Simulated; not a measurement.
## Geometry relaxation, with input and output: CH5AlO2 (charge −1) (part 1 of 2)

The run: geometry relaxation of CH5AlO2, charge −1, multiplicity 2. Method and program: r2SCAN/def2-SVP, UKS.

The geometry comes from this level: PBE0-D4/def2-TZVP. Figures and captions count atoms from 1; the log counts them from 0 in places.

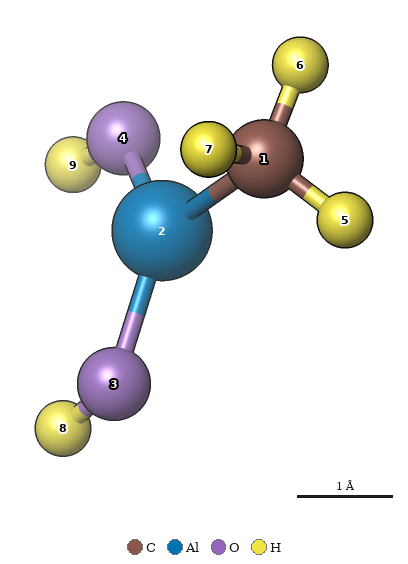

Figure 1. The structure as given in the input (ball-and-stick view, seen at a tilt; atoms are numbered from 1 in the order of the input). Sticks mark near contacts. Bond lengths as drawn: Al–C 1.93 Å, Al–O 1.70 Å, C–H 1.09 Å and H–O 0.95 Å.

## The input
```yaml
crystal:
  periodic: [false, false, false]
  atoms:
    - {symbol: C, position_ang: [-0.025110, 1.109820, -1.034090]}
    - {symbol: Al, position_ang: [-0.001290, -0.302910, 0.285630]}
    - {symbol: O, position_ang: [0.957740, -1.672870, -0.006720]}
    - {symbol: O, position_ang: [-0.933740, -0.131550, 1.694140]}
    - {symbol: H, position_ang: [-0.226970, 0.712350, -2.032300]}
    - {symbol: H, position_ang: [-0.780650, 1.863510, -0.803740]}
    - {symbol: H, position_ang: [0.945840, 1.611200, -1.084700]}
    - {symbol: H, position_ang: [1.048330, -2.422320, 0.577320]}
    - {symbol: H, position_ang: [-0.984140, -0.767250, 2.404460]}
basis:
  gaussian:
    orbitals: def2-SVP
total_charge: -1
magnetization:
  spin_polarized: true
  initial_magnetization: 1
hamiltonian:
  xc: r2scan
relax: {}
```

Hardware: 1 thread of Intel Xeon @ 2.50GHz (Skylake/Cascade Lake), 12 GiB of memory available, shared host.

Command:
```bash
dft run input.yaml --threads 1 --pin off --max-ram 3480MiB --events-out events.jsonl --progress --plain --runs-dir runs
```

## Output
```
The last accepted step is kept in runs//last_step.txt (removed where the run ends without a failure and the disk answers)
Functional definition: r2SCAN
  name "r2SCAN"
  parameter k0 = 0.174
  parameter k1 = 0.065
  parameter a1 = 4.9479
  exchange = r2scan_x(k0 = k0, k1 = k1, a1 = a1)
  correlation = r2scan_c
927 factors; their error is unknown
mean field evaluation 1: about -11794.2161 eV, gradient 4.1e1 eV
mean field evaluation 2: about -11782.2187 eV, gradient 6.6e1 eV
mean field evaluation 4: about -11801.3711 eV, gradient 3.4e0 eV
mean field evaluation 8: about -11801.4255 eV, gradient 1.1e-1 eV
mean field evaluation 16: about -11801.3891 eV, gradient 2.2e-4 eV
mean field -11801.38913852 eV, -433.6930515716 hartree, gradient 4.4e-5 eV, S^2 0.755518; 3 other end points of the search recorded, 0 dependent functions left out
the calculation of the forces begins
reference -11801.38915665 eV, -433.6930522379 hartree; 21, 20 occupied and 64, 65 virtual orbitals, 927 factors
relax step   1: F+E_penalty+E_count = -11801.38913852 eV  Δ(F+E_penalty+E_count) = +0.000e0 eV  max|allowed force component| = 1.209e0 eV/Å  Δτ_max = 0.0000 Å  (65 SCF iters, accepted)
these checks for a lower state are left out or cut short: starts, cluster_reference, orbital_swaps, neighbouring_geometries, increment
927 factors; their error is unknown
mean field evaluation 32: about -11801.5119 eV, gradient 3.8e-3 eV
mean field -11801.51188205 eV, -433.6975623134 hartree, gradient 4.9e-5 eV, S^2 0.755557; 0 other end points of the search recorded, 0 dependent functions left out
[... from here on the field's lines of each further geometry are left out, up to the last ...]
relax step   2: F+E_penalty+E_count = -11801.51188205 eV  Δ(F+E_penalty+E_count) = -1.227e-1 eV  max|allowed force component| = 9.013e-1 eV/Å  Δτ_max = 0.0392 Å  (38 SCF iters, accepted)
relax step   3: F+E_penalty+E_count = -11801.81952852 eV  Δ(F+E_penalty+E_count) = -3.076e-1 eV  max|allowed force component| = 1.532e0 eV/Å  Δτ_max = 0.1905 Å  (39 SCF iters, accepted)
relax step   4: F+E_penalty+E_count = -11802.13283787 eV  Δ(F+E_penalty+E_count) = -3.133e-1 eV  max|allowed force component| = 1.461e0 eV/Å  Δτ_max = 0.1948 Å  (39 SCF iters, accepted)
relax step   5: F+E_penalty+E_count = -11802.45647333 eV  Δ(F+E_penalty+E_count) = -3.236e-1 eV  max|allowed force component| = 1.220e0 eV/Å  Δτ_max = 0.1735 Å  (41 SCF iters, accepted)
relax step   6: F+E_penalty+E_count = -11802.59065724 eV  Δ(F+E_penalty+E_count) = -1.342e-1 eV  max|allowed force component| = 7.286e-1 eV/Å  Δτ_max = 0.0878 Å  (34 SCF iters, accepted)
relax step   7: F+E_penalty+E_count = -11802.62832436 eV  Δ(F+E_penalty+E_count) = -3.767e-2 eV  max|allowed force component| = 1.841e-1 eV/Å  Δτ_max = 0.0623 Å  (34 SCF iters, accepted)
relax step   8: F+E_penalty+E_count = -11802.62903714 eV  Δ(F+E_penalty+E_count) = -7.128e-4 eV  max|allowed force component| = 6.466e-1 eV/Å  Δτ_max = 0.1266 Å  (35 SCF iters, accepted)
relax step   9: F+E_penalty+E_count = -11802.62994529 eV  Δ(F+E_penalty+E_count) = -9.082e-4 eV  max|allowed force component| = 5.626e-1 eV/Å  Δτ_max = 0.0149 Å  (35 SCF iters, accepted)
relax step  10: F+E_penalty+E_count = -11802.62127295 eV  Δ(F+E_penalty+E_count) = +8.672e-3 eV  max|allowed force component| = 4.101e-1 eV/Å  Δτ_max = 0.0837 Å  (33 SCF iters, rejected (line search))
relax step  11: F+E_penalty+E_count = -11802.64055703 eV  Δ(F+E_penalty+E_count) = -1.061e-2 eV  max|allowed force component| = 4.845e-2 eV/Å  Δτ_max = 0.0400 Å  (34 SCF iters, accepted)
relax step  12: F+E_penalty+E_count = -11802.64150936 eV  Δ(F+E_penalty+E_count) = -9.523e-4 eV  max|allowed force component| = 1.226e-1 eV/Å  Δτ_max = 0.0442 Å  (34 SCF iters, accepted)
relax step  13: F+E_penalty+E_count = -11802.64245726 eV  Δ(F+E_penalty+E_count) = -9.479e-4 eV  max|allowed force component| = 4.276e-2 eV/Å  Δτ_max = 0.0269 Å  (34 SCF iters, accepted)
relax step  14: F+E_penalty+E_count = -11802.64261531 eV  Δ(F+E_penalty+E_count) = -1.581e-4 eV  max|allowed force component| = 5.920e-2 eV/Å  Δτ_max = 0.0363 Å  (34 SCF iters, accepted)
relax step  15: F+E_penalty+E_count = -11802.64265288 eV  Δ(F+E_penalty+E_count) = -3.757e-5 eV  max|allowed force component| = 1.817e-1 eV/Å  Δτ_max = 0.0388 Å  (34 SCF iters, accepted)
relax step  16: F+E_penalty+E_count = -11802.64424013 eV  Δ(F+E_penalty+E_count) = -1.587e-3 eV  max|allowed force component| = 1.309e-2 eV/Å  Δτ_max = 0.0473 Å  (33 SCF iters, accepted)
relax step  17: F+E_penalty+E_count = -11802.63807677 eV  Δ(F+E_penalty+E_count) = +6.163e-3 eV  max|allowed force component| = 4.447e-1 eV/Å  Δτ_max = 0.0770 Å  (34 SCF iters, rejected (line search))
relax step  18: F+E_penalty+E_count = -11802.64458319 eV  Δ(F+E_penalty+E_count) = -3.431e-4 eV  max|allowed force component| = 3.957e-2 eV/Å  Δτ_max = 0.0316 Å  (34 SCF iters, accepted)
relax step  19: F+E_penalty+E_count = -11802.64475238 eV  Δ(F+E_penalty+E_count) = -1.692e-4 eV  max|allowed force component| = 4.399e-2 eV/Å  Δτ_max = 0.0257 Å  (34 SCF iters, accepted)
relax step  20: F+E_penalty+E_count = -11802.64494968 eV  Δ(F+E_penalty+E_count) = -1.973e-4 eV  max|allowed force component| = 3.970e-2 eV/Å  Δτ_max = 0.0189 Å  (34 SCF iters, accepted)
relax step  21: F+E_penalty+E_count = -11802.64505943 eV  Δ(F+E_penalty+E_count) = -1.098e-4 eV  max|allowed force component| = 5.940e-2 eV/Å  Δτ_max = 0.0189 Å  (34 SCF iters, accepted)
relax step  22: F+E_penalty+E_count = -11802.64516238 eV  Δ(F+E_penalty+E_count) = -1.030e-4 eV  max|allowed force component| = 9.197e-2 eV/Å  Δτ_max = 0.0234 Å  (33 SCF iters, accepted)
relax step  23: F+E_penalty+E_count = -11802.64536312 eV  Δ(F+E_penalty+E_count) = -2.007e-4 eV  max|allowed force component| = 6.855e-2 eV/Å  Δτ_max = 0.0150 Å  (35 SCF iters, accepted)
relax step  24: F+E_penalty+E_count = -11802.64575806 eV  Δ(F+E_penalty+E_count) = -3.949e-4 eV  max|allowed force component| = 5.836e-2 eV/Å  Δτ_max = 0.0333 Å  (33 SCF iters, accepted)
relax step  25: F+E_penalty+E_count = -11802.64533279 eV  Δ(F+E_penalty+E_count) = +4.253e-4 eV  max|allowed force component| = 2.890e-1 eV/Å  Δτ_max = 0.0591 Å  (32 SCF iters, rejected (line search))
relax step  26: F+E_penalty+E_count = -11802.64614953 eV  Δ(F+E_penalty+E_count) = -3.915e-4 eV  max|allowed force component| = 4.042e-2 eV/Å  Δτ_max = 0.0295 Å  (34 SCF iters, accepted)
relax step  27: F+E_penalty+E_count = -11802.64425076 eV  Δ(F+E_penalty+E_count) = +1.899e-3 eV  max|allowed force component| = 4.668e-1 eV/Å  Δτ_max = 0.0768 Å  (33 SCF iters, rejected (line search))
relax step  28: F+E_penalty+E_count = -11802.64621430 eV  Δ(F+E_penalty+E_count) = -6.477e-5 eV  max|allowed force component| = 6.004e-2 eV/Å  Δτ_max = 0.0384 Å  (33 SCF iters, accepted)
relax step  29: F+E_penalty+E_count = -11802.64660454 eV  Δ(F+E_penalty+E_count) = -3.902e-4 eV  max|allowed force component| = 1.309e-1 eV/Å  Δτ_max = 0.0302 Å  (34 SCF iters, accepted)
relax step  30: F+E_penalty+E_count = -11802.64692005 eV  Δ(F+E_penalty+E_count) = -3.155e-4 eV  max|allowed force component| = 5.688e-2 eV/Å  Δτ_max = 0.0079 Å  (28 SCF iters, accepted)
relax step  31: F+E_penalty+E_count = -11802.64701857 eV  Δ(F+E_penalty+E_count) = -9.852e-5 eV  max|allowed force component| = 2.465e-2 eV/Å  Δτ_max = 0.0103 Å  (34 SCF iters, accepted)
relax step  32: F+E_penalty+E_count = -11802.64719459 eV  Δ(F+E_penalty+E_count) = -1.760e-4 eV  max|allowed force component| = 2.294e-2 eV/Å  Δτ_max = 0.0199 Å  (34 SCF iters, accepted)
relax step  33: F+E_penalty+E_count = -11802.64719034 eV  Δ(F+E_penalty+E_count) = +4.256e-6 eV  max|allowed force component| = 1.348e-1 eV/Å  Δτ_max = 0.0441 Å  (32 SCF iters, rejected (line search))
relax step  34: F+E_penalty+E_count = -11802.64696771 eV  Δ(F+E_penalty+E_count) = +2.269e-4 eV  max|allowed force component| = 5.344e-2 eV/Å  Δτ_max = 0.0179 Å  (35 SCF iters, rejected (line search))
relax step  35: F+E_penalty+E_count = -11802.64727147 eV  Δ(F+E_penalty+E_count) = -7.687e-5 eV  max|allowed force component| = 5.379e-3 eV/Å  Δτ_max = 0.0087 Å  (34 SCF iters, accepted)
relax step  36: F+E_penalty+E_count = -11802.64737111 eV  Δ(F+E_penalty+E_count) = -9.964e-5 eV  max|allowed force component| = 4.855e-2 eV/Å  Δτ_max = 0.0282 Å  (34 SCF iters, accepted)
relax step  37: F+E_penalty+E_count = -11802.64739937 eV  Δ(F+E_penalty+E_count) = -2.827e-5 eV  max|allowed force component| = 2.730e-2 eV/Å  Δτ_max = 0.0053 Å  (28 SCF iters, accepted)
the calculation of the forces begins
reference -11802.64743558 eV, -433.7392931358 hartree; 21, 20 occupied and 64, 65 virtual orbitals, 927 factors
relax step  38: F+E_penalty+E_count = -11802.64741918 eV  Δ(F+E_penalty+E_count) = -1.981e-5 eV  max|allowed force component| = 2.822e-3 eV/Å  Δτ_max = 0.0053 Å  (28 SCF iters, accepted)
927 factors; their error is unknown
mean field evaluation 288: about -11802.6474 eV, gradient 1.8e-5 eV
```

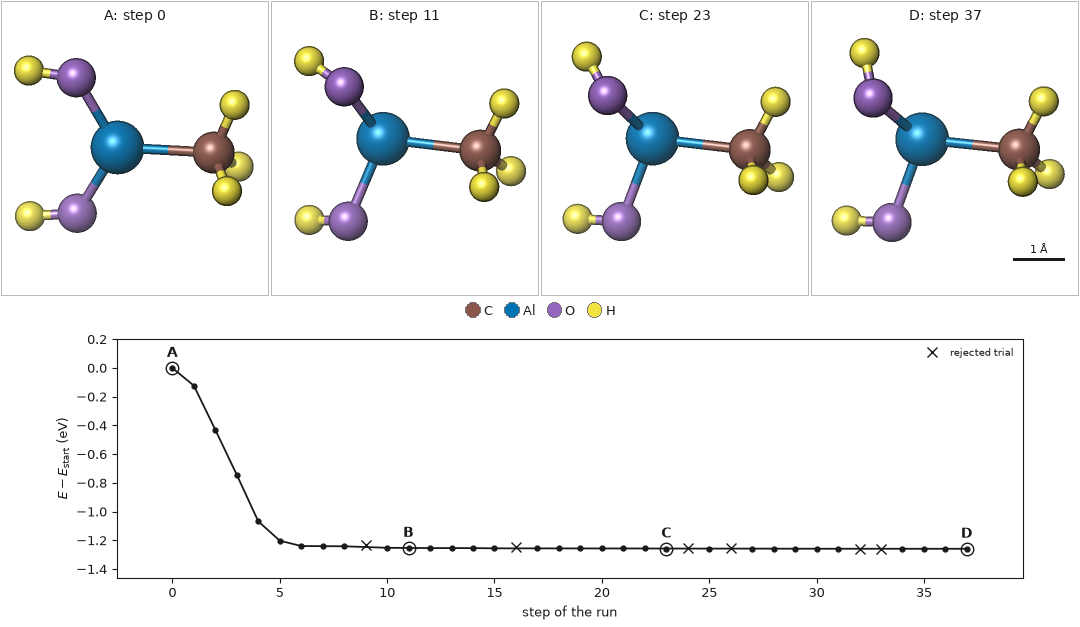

Figure 2. Frames of the relaxation (ball-and-stick view, seen at a tilt) above the curves, on which the letters mark them (the first geometry is step 0 here and step 1 in the log).

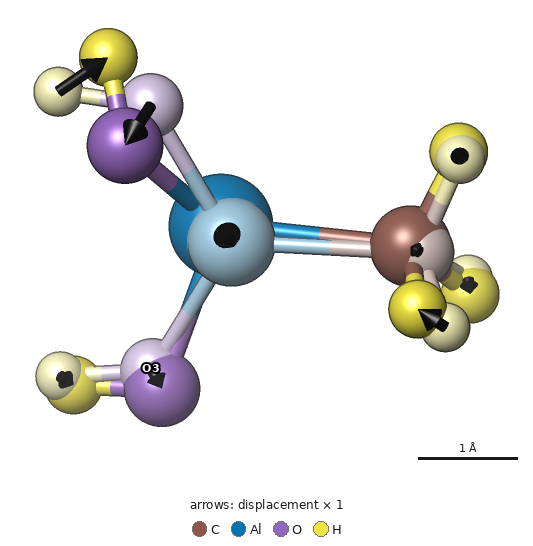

Figure 3. Start (faint) and end (solid) with the displacements as black arrows, at true length (ball-and-stick view, seen at a tilt). The two geometries are laid on each other by the best rigid fit. The largest move after the best rigid fit is that of H9, 0.63 Å. By element the largest moves are H 0.63 Å, O 0.60 Å, Al 0.42 Å, C 0.13 Å. Among the contacts that change: Al2–O4 1.698 → 1.793 Å, Al2–O3 1.698 → 1.784 Å, C1–Al2 1.933 → 2.017 Å, C1–H5 1.093 → 1.107 Å. Among the angles that change: Al2–O4–H9 125.4° → 107.3°, Al2–O3–H8 125.6° → 109.6°, C1–Al2–O3 118.6° → 105.7°. After 37 geometry steps the energy has fallen by 1.258 eV. Largest force component: 1.2 eV/Å at the start, 0.0028 eV/Å at the end. The line search rejected the trial steps at points 9, 16, 24, 26, 32, 33 (counted from 0) and went back. (Atoms are counted from 1 in the order of the input.)
